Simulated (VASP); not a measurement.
**Potential calculation of ZnSe**

System: ZnSe (F-43m, 2 atoms in the cell).
Method: Kohn-Sham DFT of a periodic cell, PBE with D3(BJ), VASP PAW PBE potentials, recommended, no spin polarisation (VASP 6.6.1).

The structure was built on a prototype by a generator; it need not be a known phase. It belongs to a series of runs on one base structure; here: ladder = pbe-d3bj.

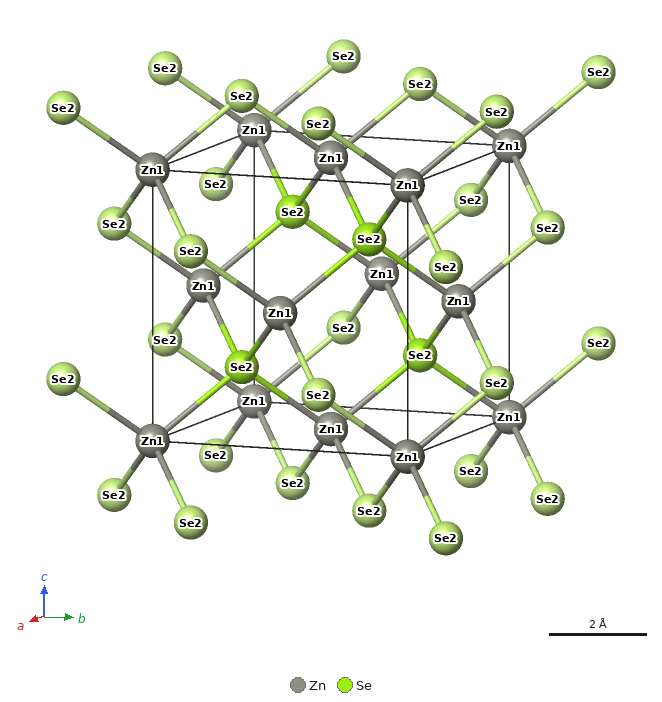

Fig. 1: The structure as given in the input (ball-and-stick view of the cell 4 times as large as that of the calculation, set on its symmetry axes, seen slightly off an axis; neighbours outside the cell are drawn fainter; atoms are numbered from 1 in the order of the input).

### INCAR
```
SYSTEM = ZnSe
PREC = Accurate
ENCUT = 520
EDIFF = 1E-7
ISMEAR = 0
SIGMA = 0.02
LREAL = .FALSE.
LASPH = .TRUE.
NELM = 80
ALGO = Normal
ISIF = 2
LWAVE = .FALSE.
LCHARG = .TRUE.
GGA = PE
IVDW = 12
LVHAR = .TRUE.
```

### KPOINTS
```
regular mesh
0
G
  8 8 8
  0 0 0
```

### POSCAR
```
ZnSe                                    
1.0
    0.0000000000      2.8307044220      2.8307044220
    2.8307044220     -0.0000000000      2.8307044220
    2.8307044220      2.8307044220     -0.0000000000
  Zn              Se            
     1     1
Direct
     0.0000000000000000    0.0000000000000000    0.0000000000000000
     0.2500000000000000    0.2500000000000000    0.2500000000000000
```

Machine: 1 thread of AMD EPYC (Zen 4), 64 GiB of memory available, shared host.

Command:
```bash
cat potpaw_PBE.64/Zn/POTCAR potpaw_PBE.64/Se/POTCAR > POTCAR
mpirun -np 1 vasp_std > vasp.out
```

### OSZICAR
```
N       E                     dE             d eps       ncg     rms          rms(c)
DAV:   1     0.895243840241E+02    0.89524E+02   -0.91051E+03   754   0.160E+03
DAV:   2    -0.193031168022E+00   -0.89717E+02   -0.86082E+02   799   0.284E+02
DAV:   3    -0.624322312305E+01   -0.60502E+01   -0.60190E+01   964   0.722E+01
DAV:   4    -0.630564604489E+01   -0.62423E-01   -0.62410E-01   794   0.763E+00
DAV:   5    -0.630598507660E+01   -0.33903E-03   -0.33903E-03   924   0.553E-01    0.478E+00
DAV:   6    -0.603505058179E+01    0.27093E+00   -0.69345E-01  1061   0.294E+01    0.366E+00
DAV:   7    -0.601748021575E+01    0.17570E-01   -0.19575E-01   804   0.446E+00    0.154E+00
DAV:   8    -0.601748857504E+01   -0.83593E-05   -0.43274E-03   928   0.677E-01    0.472E-01
DAV:   9    -0.601773312151E+01   -0.24455E-03   -0.11182E-03   844   0.303E-01    0.690E-02
DAV:  10    -0.601781988518E+01   -0.86764E-04   -0.14447E-04   857   0.121E-01    0.175E-02
DAV:  11    -0.601783284770E+01   -0.12963E-04   -0.31559E-05   842   0.611E-02    0.565E-03
DAV:  12    -0.601783414497E+01   -0.12973E-05   -0.42313E-06   884   0.196E-02    0.413E-03
DAV:  13    -0.601783412579E+01    0.19183E-07   -0.64698E-07   814   0.859E-03
   1 F= -.66647308E+01 E0= -.66647308E+01  d E =-.303772E-14
```

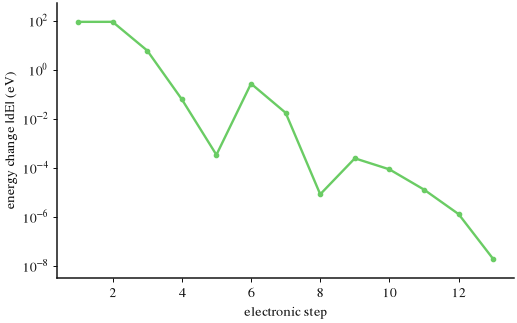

Fig. 2: Convergence of the self-consistent field: energy change |dE| against the electronic step. It takes 13 electronic steps. The density is held fixed in the first few steps, and dE rises again when its update begins.

### Parts of OUTCAR
```
SYSTEM = ZnSe
   PREC = Accurate
   ENCUT = 520
   EDIFF = 1E-7
   ISMEAR = 0
   LREAL = .FALSE.
   LASPH = .TRUE.
   NELM = 80
   ISIF = 2
   GGA = PE
   IVDW = 12
 IVDW          = 12
 VDW_S6        =  1.00000000  s6, scaling of the dipole-dipole dispersion
 VDW_S8        =  0.78750002  s8, scaling of the dipole-quadrupole dispersion
 VDW_A1        =  0.42890000  a1, scaling of the critical radii
 VDW_A2        =  4.44070005  a2, offset of the critical radii
 VDW_RADIUS    = 50.20216178  two-body interaction cutoff (in Angstroms)
 VDW_CNRADIUS  = 21.16708996  CN, coordination number cutoff (in Angstroms)

 ion  position               nearest neighbor table
   1  0.000  0.000  0.000-   2 2.45   2 2.45   2 2.45   2 2.45
   2  0.250  0.250  0.250-   1 2.45   1 2.45   1 2.45   1 2.45

  LATTYP: Found a face centered cubic cell.
 ALAT       =     5.6614088440

  Lattice vectors:

 A1 = (   0.0000000000,   2.8307044220,   2.8307044220)
 A2 = (   2.8307044220,   0.0000000000,   2.8307044220)
 A3 = (   2.8307044220,   2.8307044220,   0.0000000000)

Analysis of symmetry for initial positions (statically):
=====================================================================
 Subroutine PRICEL returns:
 Original cell was already a primitive cell.

 Routine SETGRP: Setting up the symmetry group for a
 face centered cubic supercell.

 Subroutine GETGRP returns: Found 24 space group operations
 (whereof 24 operations were pure point group operations)
 out of a pool of 48 trial point group operations.

The static configuration has the point symmetry T_d .

Analysis of symmetry for dynamics (positions and initial velocities):
=====================================================================
 Subroutine PRICEL returns:
 Original cell was already a primitive cell.

 Routine SETGRP: Setting up the symmetry group for a
 face centered cubic supercell.

 Subroutine GETGRP returns: Found 24 space group operations
 (whereof 24 operations were pure point group operations)
 out of a pool of 48 trial point group operations.

The dynamic configuration has the point symmetry T_d .

 Subroutine INISYM returns: Found 24 space group operations
 (whereof 24 operations are pure point group operations),
 and found     1 'primitive' translations

----------------------------------------------------------------------------------------

                                     Primitive cell

  volume of cell :      45.3642

  direct lattice vectors                    reciprocal lattice vectors
     0.000000000  2.830704422  2.830704422    -0.176634479  0.176634479  0.176634479
     2.830704422  0.000000000  2.830704422     0.176634479 -0.176634479  0.176634479
     2.830704422  2.830704422  0.000000000     0.176634479  0.176634479 -0.176634479

  length of vectors
     4.003220585  4.003220585  4.003220585     0.305939892  0.305939892  0.305939892

  position of ions in fractional coordinates (direct lattice)
     0.000000000  0.000000000  0.000000000
     0.250000000  0.250000000  0.250000000

  ion indices of the primitive-cell ions
   primitive index   ion index
                 1           1
                 2           2

----------------------------------------------------------------------------------------

 KPOINTS: regular mesh

Automatic generation of k-mesh.
 Grid dimensions read from file:
 generate k-points for:    8    8    8

 Generating k-lattice:

  Cartesian coordinates                     Fractional coordinates (reciprocal lattice)
    -0.022079310  0.022079310  0.022079310     0.125000000  0.000000000  0.000000000
     0.022079310 -0.022079310  0.022079310     0.000000000  0.125000000  0.000000000
     0.022079310  0.022079310 -0.022079310     0.000000000  0.000000000  0.125000000

  Length of vectors
     0.038242486  0.038242486  0.038242486

  Shift w.r.t. Gamma in fractional coordinates (k-lattice)
     0.000000000  0.000000000  0.000000000

 Subroutine IBZKPT returns following result:
 ===========================================

 Found     29 irreducible k-points:

 Following reciprocal coordinates:
            Coordinates               Weight
  0.000000  0.000000  0.000000      1.000000
  0.125000  0.000000  0.000000      8.000000
  0.250000  0.000000  0.000000      8.000000
  0.375000  0.000000  0.000000      8.000000
  0.500000  0.000000  0.000000      4.000000
  0.125000  0.125000  0.000000      6.000000
  0.250000  0.125000  0.000000     24.000000
  0.375000  0.125000  0.000000     24.000000
  0.500000  0.125000  0.000000     24.000000
 -0.375000  0.125000  0.000000     24.000000
 -0.250000  0.125000  0.000000     24.000000
 -0.125000  0.125000  0.000000     12.000000
  0.250000  0.250000  0.000000      6.000000
  0.375000  0.250000  0.000000     24.000000
  0.500000  0.250000  0.000000     24.000000
 -0.375000  0.250000  0.000000     24.000000
 -0.250000  0.250000  0.000000     12.000000
  0.375000  0.375000  0.000000      6.000000
  0.500000  0.375000  0.000000     24.000000
 -0.375000  0.375000  0.000000     12.000000
  0.500000  0.500000  0.000000      3.000000
  0.375000  0.250000  0.125000     24.000000
  0.500000  0.250000  0.125000     48.000000
 -0.375000  0.250000  0.125000     24.000000
 [... further k-points ...]
   k-points           NKPTS =     29   k-points in BZ     NKDIM =     29   number of bands    NBANDS=     13
   number of dos      NEDOS =    301   number of ions     NIONS =      2
   total plane-waves  NPLWV =  27000
   dimension x,y,z NGX =    30 NGY =   30 NGZ =   30
   dimension x,y,z NGXF=    60 NGYF=   60 NGZF=   60
   ions per type =               1   1
   NGX,Y,Z   is equivalent  to a cutoff of  12.46, 12.46, 12.46 a.u.
   NGXF,Y,Z  is equivalent  to a cutoff of  24.92, 24.92, 24.92 a.u.
 SYSTEM =  ZnSe
   PREC   = accura    normal or accurate (medium, high low for compatibility)
   ISTART =      0    job   : 0-new  1-cont  2-samecut
   ICHARG =      2    charge: 1-file 2-atom 10-const
   ISPIN  =      1    spin polarized calculation?
   LNONCOLLINEAR =      F non collinear calculations
   LSORBIT =      F    spin-orbit coupling
   LASPH  =      T    aspherical Exc in radial PAW
   ENCUT  =  520.0 eV  38.22 Ry    6.18 a.u.   7.44  7.44  7.44*2*pi/ulx,y,z
   NELM   =     80;   NELMIN=  2; NELMDL= -5     # of ELM steps
   EDIFF  = 0.1E-06   stopping-criterion for ELM
   LREAL  =      F    real-space projection
   EDIFFG = 0.1E-05   stopping-criterion for IOM
   NSW    =      0    number of steps for IOM
   IBRION =     -1    ionic relax: 0-MD 1-quasi-New 2-CG
   NFREE  =      0    steps in history (QN), initial steepest desc. (CG)
   ISIF   =      2    stress and relaxation
   ISYM   =      2    0-nonsym 1-usesym 2-fastsym
   POTIM  = 0.5000    time-step for ionic-motion
   TEBEG  =    0.0;   TEEND  =   0.0 temperature during run
   PSTRESS=    0.0 pullay stress
   NELECT =      18.0000    total number of electrons
   NUPDOWN=      -1.0000    fix difference up-down
   EMIN   =  10.00;   EMAX   =-10.00  energy-range for DOS
   EFERMI =   0.00;   METHOD = LEGACY
   ISMEAR =     0;   SIGMA  =   0.02  broadening in eV -4-tet -1-fermi 0-gaus
   EFERMI_NEDOS =   21; number of points for ismear=-14 and -15
   IALGO  =     38    algorithm
   IMIX   =      4    mixing-type and parameters
     AMIX     =   0.40;   BMIX     =  1.00
     AMIX_MAG =   1.60;   BMIX_MAG =  1.00
  volume/ion in A,a.u.               =      22.68       153.07
  Fermi-wavevector in a.u.,A,eV,Ry     =   1.202988  2.273317 19.690067  1.447179
  Thomas-Fermi vector in A             =   2.338754
   LORBIT       =      0    0 simple, 1 ext, 2 COOP (PROOUT), +10 PAW based schemes
   GGA     = PE    functional components
   LHFCALC =     F    Hartree Fock is set to
   AEXX    =    0.0000 exact exchange contribution
   IVDW    =    12    specifies the selected vdW correction
   LEPSILON=     F    determine dielectric tensor
   LRPA    =     F    only Hartree local field effects (RPA)
 non-spin polarized calculation
 Gauss-broadening in eV      SIGMA  =   0.02
  energy-cutoff  :      520.00
  volume of cell :       45.36
 maximum number of plane-waves:      1243
 NGX is ok and might be reduce to    30
   NGX = 15   NGY = 15   NGZ = 15

 number of electron      18.0000009 magnetization

 Free energy of the ion-electron system (eV)
  ---------------------------------------------------
  ext. energy  EPLUGINS =         0.00000000
  ---------------------------------------------------
  free energy    TOTEN  =        -6.01783413 eV

  energy without entropy =       -6.01783413  energy(sigma->0) =       -6.01783413

 E-fermi :   1.7390     XC(G=0):  -9.3367     alpha+bet : -7.2288

 val. band max:        1.6413945980   @ k =   0.0000   0.0000   0.0000
 cond. band min:       2.9449410143   @ k =   0.0000   0.0000   0.0000
 fundamental gap:      1.3035464163
 Fermi energy:         1.7389722669

 k-point     1 :       0.0000    0.0000    0.0000
  band No.  band energies     occupation
      1     -11.6388      2.00000
      2      -4.9167      2.00000
      3      -4.9167      2.00000
      4      -4.9167      2.00000
      5      -4.5439      2.00000
      6      -4.5439      2.00000
      7       1.6414      2.00000
      8       1.6414      2.00000
      9       1.6414      2.00000
     10       2.9449      0.00000
     11       7.4408      0.00000
     12       7.4408      0.00000
     13       7.4408      0.00000

 k-point     2 :       0.1250    0.0000    0.0000
  band No.  band energies     occupation
      1     -11.5375      2.00000
      2      -4.9099      2.00000
      3      -4.9007      2.00000
      4      -4.9007      2.00000
      5      -4.5453      2.00000
      6      -4.5453      2.00000
      7       0.3214      2.00000
      8       1.4884      2.00000
      9       1.4884      2.00000
     10       3.9298      0.00000
     11       7.3877      0.00000
     12       7.6958      0.00000
     13       7.6958      0.00000

 k-point     3 :       0.2500    0.0000    0.0000
  band No.  band energies     occupation
      1     -11.2744      2.00000
      2      -4.8656      2.00000
      3      -4.8656      2.00000
      4      -4.8549      2.00000
      5      -4.5438      2.00000
      6      -4.5438      2.00000
      7      -1.4139      2.00000
      8       1.1617      2.00000
      9       1.1617      2.00000
     10       4.3978      0.00000
     11       8.0752      0.00000
     12       8.0752      0.00000
     13       8.2195      0.00000

 k-point     4 :       0.3750    0.0000    0.0000
  band No.  band energies     occupation
      1     -10.9787      2.00000
      2      -4.8375      2.00000
      3      -4.8375      2.00000
      4      -4.6596      2.00000
      5      -4.5331      2.00000
      6      -4.5331      2.00000
      7      -2.8623      2.00000
      8       0.8774      2.00000
      9       0.8774      2.00000
     10       4.2745      0.00000
     11       8.0896      0.00000
     12       8.0897      0.00000
     13       9.6850      0.00000

 k-point     5 :       0.5000    0.0000    0.0000
  band No.  band energies     occupation
      1     -10.8441      2.00000
      2      -4.8285      2.00000
      3      -4.8284      2.00000
      4      -4.5253      2.00000
      5      -4.5253      2.00000
      6      -4.3841      2.00000
      7      -3.6078      2.00000
      8       0.7686      2.00000
      9       0.7686      2.00000
     10       4.1897      0.00000
     11       8.0209      0.00000
     12       8.0209      0.00000
     13      10.2298      0.00000

 [... the levels of 18 k-points are left out ...]

 k-point    24 :      -0.3750    0.2500    0.1250
  band No.  band energies     occupation
      1     -10.7115      2.00000
      2      -4.8127      2.00000
      3      -4.7749      2.00000
      4      -4.5763      2.00000
      5      -4.5369      2.00000
      6      -4.3333      2.00000
      7      -3.2702      2.00000
      8      -0.7792      2.00000
      9       0.1689      2.00000
     10       5.8795      0.00000
     11       7.1869      0.00000
     12       9.0590      0.00000
     13      10.3226      0.00000

 [... further k-points ...]

------------------------ aborting loop because EDIFF is reached ----------------------------------------

 Edisp (eV)   -0.64690

 E8    (eV) :    -0.2705

  FORCE on cell =-STRESS in cart. coord.  units (eV):
  Direction    XX          YY          ZZ          XY          YZ          ZX
  --------------------------------------------------------------------------------------
  -------------------------------------------------------------------------------------
  Total       0.01238     0.01238     0.01238    -0.00000     0.00000    -0.00000
  in kB       0.43725     0.43725     0.43725    -0.00000     0.00000    -0.00000
  external pressure =        0.44 kB  Pullay stress =        0.00 kB

 VOLUME and BASIS-vectors are now :
 -----------------------------------------------------------------------------
  energy-cutoff  :      520.00
  volume of cell :       45.36
      direct lattice vectors                 reciprocal lattice vectors
     0.000000000  2.830704422  2.830704422    -0.176634479  0.176634479  0.176634479
     2.830704422  0.000000000  2.830704422     0.176634479 -0.176634479  0.176634479
     2.830704422  2.830704422  0.000000000     0.176634479  0.176634479 -0.176634479

 POSITION                                       TOTAL-FORCE (eV/Angst)
 -----------------------------------------------------------------------------------
      0.00000      0.00000      0.00000        -0.000000     -0.000000     -0.000000
      1.41535      1.41535      1.41535         0.000000      0.000000      0.000000
 -----------------------------------------------------------------------------------
    total drift:                               -0.000001     -0.000001     -0.000001

  FREE ENERGIE OF THE ION-ELECTRON SYSTEM (eV)
  ---------------------------------------------------
  free  energy   TOTEN  =        -6.6647307519 eV

  energy  without entropy=       -6.6647307519  energy(sigma->0) =       -6.66473075
```

### CONTCAR
```
ZnSe
   1.00000000000000
     0.0000000000000000    2.8307044220000002    2.8307044220000002
     2.8307044220000002    0.0000000000000000    2.8307044220000002
     2.8307044220000002    2.8307044220000002    0.0000000000000000
  Zn              Se
     1     1
Direct
     0.0000000000000000    0.0000000000000000    0.0000000000000000
     0.2500000000000000    0.2500000000000000    0.2500000000000000

  0.00000000E+00  0.00000000E+00  0.00000000E+00
  0.00000000E+00  0.00000000E+00  0.00000000E+00
```

### Summary

```csv
quantity,value
outcome,converged
space group (tolerance 0.01 Å),F-43m (216)
electrons treated,18
free energy,−6.6647 eV
dispersion energy,−0.6469 eV
Fermi energy of the self-consistent step,1.739 eV
gap on the k-point mesh,1.30 eV
pressure,0.04 GPa
largest force (length of the vector),under 0.001 eV/Å
wall time,13 s
peak memory,0.15 GiB
```
